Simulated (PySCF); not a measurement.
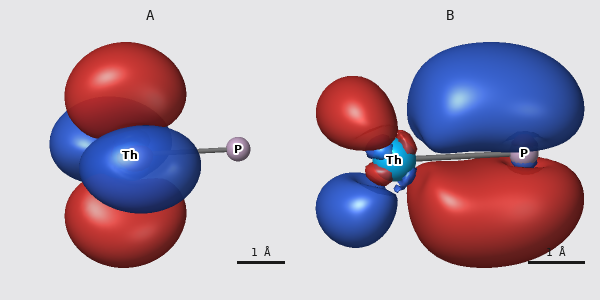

Figure 1: ThP (doublet). Two frontier α-spin orbitals, each drawn at the value that holds 80 % of its norm (red and blue are the two phases), in no order; of a degenerate pair one member is drawn.

These are results of PySCF, PBE0/ANO-RCC-VDZP, spin-free X2C-1e, Gaussian nucleus, at a bond length of 2.396 Å, not measurements.

Label each orbital by symmetry, say whether it is occupied, and order them by energy.

Answer. Orbital B: π, occupied in this spin, −5.53 eV; bonding, with no node between the atoms.
Orbital A: δ, empty in this spin, −2.54 eV; almost wholly on Th.
